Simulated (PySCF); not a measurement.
## Electronic structure of C$_{4}$H$_{11}$NSi$_{2}$ (SMILES C=N/C(=C\[SiH3])C[SiH3]) in real space

```yaml
atoms:
  - { symbol: C, position_ang: [-1.4724, 1.0940, 1.3089] }
  - { symbol: N, position_ang: [-0.3286, 0.6715, 1.0203] }
  - { symbol: C, position_ang: [0.0721, 0.3079, -0.2482] }
  - { symbol: C, position_ang: [-0.5913, -0.5701, -1.0176] }
  - { symbol: Si, position_ang: [-2.2033, -1.4432, -0.6527] }
  - { symbol: C, position_ang: [1.4181, 0.8562, -0.5898] }
  - { symbol: Si, position_ang: [2.7466, 0.0903, 0.5508] }
  - { symbol: H, position_ang: [-1.6966, 1.3034, 2.3456] }
  - { symbol: H, position_ang: [-2.2598, 1.2869, 0.5757] }
  - { symbol: H, position_ang: [-0.1030, -0.8472, -1.9447] }
  - { symbol: H, position_ang: [-2.1274, -2.8018, -1.1982] }
  - { symbol: H, position_ang: [-2.4698, -1.5071, 0.7870] }
  - { symbol: H, position_ang: [-3.3183, -0.7427, -1.3073] }
  - { symbol: H, position_ang: [1.4169, 1.9387, -0.4498] }
  - { symbol: H, position_ang: [1.6466, 0.6560, -1.6359] }
  - { symbol: H, position_ang: [4.0503, 0.5902, 0.0991] }
  - { symbol: H, position_ang: [2.5046, 0.4898, 1.9332] }
  - { symbol: H, position_ang: [2.7066, -1.3663, 0.4117] }
```

Geometry: GFN2-xTB.

Computed with PBE0/pcSseg-1, SCF density, gas phase, non-relativistic in PySCF.

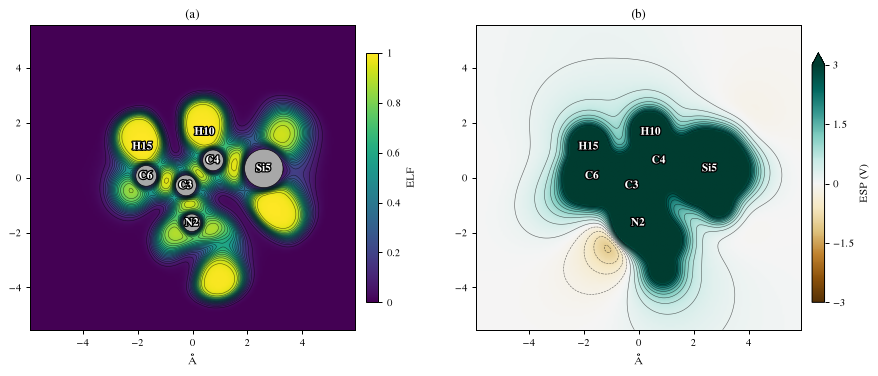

Figure 1. (a) electron localisation function; (b) electrostatic potential on the plane of atoms C3, C4 and Si5. Grey discs cover the atomic cores in the ELF map.

What do the fields say about this system?

- Atoms in the plane: N, C, Si and H.
- C–C (1.34 Å): the ELF peaks at about 0.90 between the atoms; a short, multiple covalent bond.
- C–Si (1.87 Å): the ELF peaks at about 0.95 between the atoms: a shared electron pair.
- C–H (1.08 Å): the ELF climbs to about 1 towards the hydrogen, as it does in any bond to H: an ordinary covalent bond to hydrogen.
- C–N (1.38 Å): the ELF peaks at about 0.95 between the atoms: localised, covalent bonding.
- C–C (1.49 Å): the ELF peaks at about 0.95 between the atoms, as expected for localised, covalent bonding.
- The ELF also peaks beside N2, away from the bonds: lone-pair regions.
- In this plane, outside the dense part of the molecule, the potential is most negative (−1.0 V) near N2.

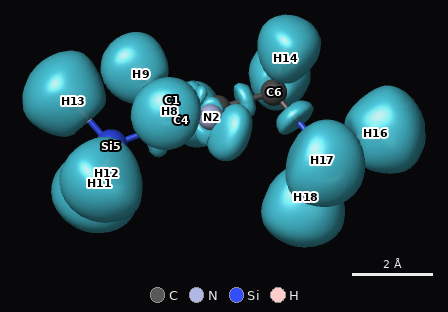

Figure 2. Isosurface of the electron localisation function at 0.85 (cyan), seen from one side. Only the valence region is drawn (cores and ρ < 0.01 e/Å³ removed).

Describe the localisation domains.

The surface consists of two regions between bonded C–C atoms (shared pairs), two regions between bonded C–N atoms (shared pairs), two regions between bonded C–Si atoms (shared pairs), eleven regions around hydrogen nuclei and one lobe on N, pointing away from the bonds (lone pairs). Along the contacts the grid gives the following. C–N (1.25 Å): the ELF peaks at about 0.90 between the atoms (a multiple bond).

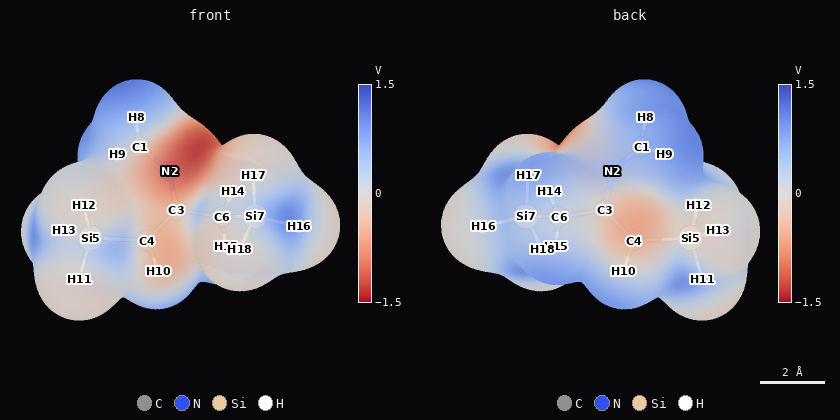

Figure 3. The molecular electrostatic potential painted on the density surface at 0.002 e/bohr³, seen from the front and from behind; red is negative and blue positive.

Describe the electrostatic potential map.

The most negative region (about −1.3 V, or −30 kcal/mol for a unit charge) lies over N2, the most positive (about +1.1 V, or +25 kcal/mol for a unit charge) over Si7, H8 and H9. N2 is a likely acceptor of a hydrogen bond.

What dipole moment does the calculation give?

Its dipole moment is 1.34 D.

The PBE0/pcSseg-1 NMR shielding run behind this (18 atoms in its input) took 37 s of wall time on one thread of Intel Xeon Platinum 8488C, with a peak memory of 0.84 GiB. The host was shared with other jobs.
